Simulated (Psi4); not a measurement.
# BHOF2 (difluorohydroxyborane): BLYP/def2-SVPD

What is the vertical singlet–triplet gap of BHOF2 (difluorohydroxyborane) at BLYP/def2-SVPD? 

The results are computed with Psi4 1.11.

16 further runs of the same task are left out: 14 that didn't finish, 2 set aside as unsound or not needed.

## (1) The structure to begin with

BHOF2: 5 atoms, total charge 0, spin state singlet. SMILES: `OB(F)F`. The shape is that of a PBE0-D4/def2-TZVP optimisation.

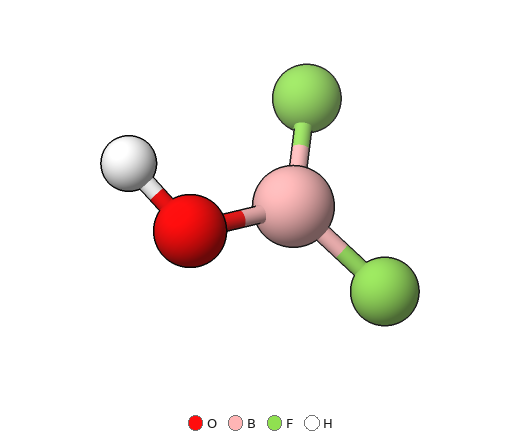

The structure, seen from a chosen angle (oxygen red, boron pink, fluorine green, hydrogen white).

## (2) Energy and forces at BLYP/def2-SVPD

bf2ho.dat reads:

```
memory 2200 mb

molecule mol {
  0 1
  O
  B 1 R2
  F 2 R3 1 A3
  F 2 R4 3 A4 1 D4
  H 1 R5 2 A5 3 D5

  R2 = 1.345398
  R3 = 1.317024
  A3 = 119.47341
  R4 = 1.327459
  A4 = 118.28701
  D4 = 179.99915
  R5 = 0.960066
  A5 = 113.46811
  D5 = -179.99792
  units angstrom
  symmetry c1
  no_reorient
  no_com
}

set globals {
  puream true
  e_convergence 1e-09
  d_convergence 1e-08
  scf_type pk
  dft_radial_points 99
  dft_spherical_points 590
}

e_tot, wfn = gradient('blyp/def2-SVPD', return_wfn=True)
oeprop(wfn, 'MAYER_INDICES', 'QUADRUPOLE', 'LOWDIN_CHARGES', title='BLYP')
```

The run is started by

```
$ psi4 -i bf2ho.dat -o bf2ho.out -n 1
```

bf2ho.out:

```text
[...]
  Running in c1 symmetry.
[...]
  Nuclear repulsion =  112.725604400743080
[...]
  Multiplicity = 1
[...]
  Nalpha       = 16
  Nbeta        = 16
[...]
    Number of basis functions: 97
[...]
   @RKS iter   1:  -300.01441441023377   -1.37463e-01   9.24159e-03 DIIS/ADIIS
[...]
   @RKS iter  12:  -300.29818584149274   -6.25278e-13   5.04392e-10 DIIS
[...]
    Orbital Energies [Eh]
    ---------------------
    Doubly Occupied:
       1A    -24.325794     2A    -24.320699     3A    -18.837152
       4A     -6.674982     5A     -1.123831     6A     -1.095191
       7A     -0.959335     8A     -0.549300     9A     -0.509062
      10A     -0.480411    11A     -0.446025    12A     -0.408162
      13A     -0.386262    14A     -0.372554    15A     -0.343860
      16A     -0.330498
[...]
  @RKS Final Energy:  -300.29818584149274
   => Energetics <=
    Nuclear Repulsion Energy =            112.7256044007430802
    One-Electron Energy =                -639.3306503288234808
    Two-Electron Energy =                 260.2659786711616334
    DFT Exchange-Correlation Energy =     -33.9591185845740000
    Empirical Dispersion Energy =           0.0000000000000000
    VV10 Nonlocal Energy =                  0.0000000000000000
    Total Energy =                       -300.2981858414927387
[...]
  -Total Gradient:
     Atom            X                  Y                   Z
    ------   -----------------  -----------------  -----------------
       1       -0.000001070958     0.010009483827     0.006734917281
       2        0.000001457974     0.000597560517     0.006235702610
       3       -0.000000196481     0.017187894519    -0.009519967123
       4       -0.000000511634    -0.016542115745    -0.010482985178
       5        0.000000314395    -0.011267040500     0.007062968782
[...]
 Multipole Moments:
 ------------------------------------------------------------------------------------
     Multipole            Electronic (a.u.)      Nuclear  (a.u.)        Total (a.u.)
 ------------------------------------------------------------------------------------
 L = 1.  Multiply by 2.5417464519 to convert [e a0] to [Debye]
 Dipole X            :         -0.0000088            0.0000378            0.0000290
 Dipole Y            :         -0.2807321            0.8605478            0.5798157
 Dipole Z            :          2.3326680           -2.8334913           -0.5008234
 Magnitude           :                                                    0.7661660
 L = 2.  Multiply by 1.3450342976 to convert [e a0^2] to [Debye ang]
 Quadrupole XX       :        -15.0223972            0.0000000          -15.0223972
 Quadrupole XY       :          0.0005949           -0.0005150            0.0000799
[...]
```

Run time: 11 s. Hardware: 1 thread of Intel Xeon 6975P-C (Granite Rapids), shared host; peak memory 1.1 GiB.

## (3) The triplet

run.py reads:

```python
import psi4

psi4.set_memory('2200 MB')
psi4.set_num_threads(1)
psi4.set_output_file('run.log', False)

mol = psi4.geometry("""
0 3
O      0.038630     1.000750     0.174310
B      0.105760    -0.342460     0.137210
F      0.731030    -0.986880     1.100700
F     -0.439530    -1.051930    -0.843330
H     -0.435890     1.380520    -0.568880
units angstrom
symmetry c1
""")

options = {'basis': 'def2-SVPD', 'reference': 'uks', 'puream': True, 'e_convergence': 1e-09, 'd_convergence': 1e-08, 'scf_type': 'pk', 'dft_radial_points': 99, 'dft_spherical_points': 590, 'maxiter': 100}
psi4.set_options(options)

energy_value = psi4.gradient("BLYP", molecule=mol)
print('gradient / Eh bohr^-1')
print(energy_value.np.round(6))
```

The run is started by

```
$ python run.py
```

run.log:

```text
[...]
  Running in c1 symmetry.
[...]
  Nuclear repulsion =  112.725598717264262
[...]
  Multiplicity = 3
[...]
  Nalpha       = 17
  Nbeta        = 15
[...]
    Number of basis functions: 97
[...]
   @UKS iter   1:  -299.63347476660527    2.43476e-01   8.72356e-03 ADIIS/DIIS
[...]
   @UKS iter  28:  -299.98101162058879   -6.25278e-13   1.75502e-09 DIIS
[...]
   @S^2 Observed:                2.002266106E+00
[...]
    Orbital Energies [Eh]
    ---------------------
    Alpha Occupied:
       1A    -24.401623     2A    -24.400485     3A    -19.019696
       4A     -6.765190     5A     -1.198411     6A     -1.168248
       7A     -1.120161     8A     -0.674246     9A     -0.579090
      10A     -0.561929    11A     -0.556978    12A     -0.505760
      13A     -0.488626    14A     -0.461749    15A     -0.461444
      16A     -0.429751    17A     -0.085368
    Alpha Virtual:
      18A     -0.083232    19A     -0.024500    20A      0.032929
      21A      0.032997    22A      0.055491    23A      0.065842
      24A      0.090341    25A      0.105642    26A      0.114871
[...]
  @UKS Final Energy:  -299.98101162058879
   => Energetics <=
    Nuclear Repulsion Energy =            112.7255987172642619
    One-Electron Energy =                -636.1790834491330315
    Two-Electron Energy =                 257.2493474904647996
    DFT Exchange-Correlation Energy =     -33.7768743791847612
    Empirical Dispersion Energy =           0.0000000000000000
    VV10 Nonlocal Energy =                  0.0000000000000000
    Total Energy =                       -299.9810116205887880
[...]
 Multipole Moments:
 ------------------------------------------------------------------------------------
     Multipole            Electronic (a.u.)      Nuclear  (a.u.)        Total (a.u.)
 ------------------------------------------------------------------------------------
 L = 1.  Multiply by 2.5417464519 to convert [e a0] to [Debye]
 Dipole X            :          0.8175550           -0.5864318            0.2311232
 Dipole Y            :         -2.9256421            2.8269837           -0.0986584
 Dipole Z            :          1.0291603           -0.6583888            0.3707715
 Magnitude           :                                                    0.4479095
[...]
  -Total Gradient:
     Atom            X                  Y                   Z
    ------   -----------------  -----------------  -----------------
       1       -0.046815473517    -0.034676440442    -0.081278159003
       2       -0.001119662813     0.079114084041     0.006764161897
       3       -0.011741919575     0.004638248845    -0.018866037061
       4        0.006439865875     0.000058086367     0.010690868732
       5        0.053246221376    -0.049165590709     0.082700609064
[...]
```

The script printed:

```text
gradient / Eh bohr^-1
[[-4.6815e-02 -3.4676e-02 -8.1278e-02]
 [-1.1200e-03  7.9114e-02  6.7640e-03]
 [-1.1742e-02  4.6380e-03 -1.8866e-02]
 [ 6.4400e-03  5.8000e-05  1.0691e-02]
 [ 5.3246e-02 -4.9166e-02  8.2701e-02]]
```

It took 29 s on 1 thread of Intel Xeon 6975P-C (Granite Rapids), shared host; peak memory 1.1 GiB.

## (4) Outcome

Level: BLYP/def2-SVPD.

```
                                        quantity          value
                           singlet: total energy  -300.29819 Eh
                          singlet: dipole moment         1.95 D
                            singlet: HOMO energy       -8.99 eV
                            singlet: LUMO energy       -0.95 eV
                          singlet: HOMO–LUMO gap        8.04 eV
               singlet: largest force on an atom     1.010 eV/Å
                           triplet: total energy  -299.98101 Eh
                          triplet: dipole moment         1.14 D
     triplet: HOMO energy (highest over α and β)       -2.32 eV
                                   triplet: ⟨S²⟩          2.002
               triplet: largest force on an atom     5.655 eV/Å
vertical energy of the triplet above the singlet       8.631 eV
```

**Reading.** At this shape the triplet lies 8.63 eV (833 kJ/mol) above the singlet. The largest force (singlet) is 1.01 eV/Å: the shape isn't a stationary point for this species at this level.
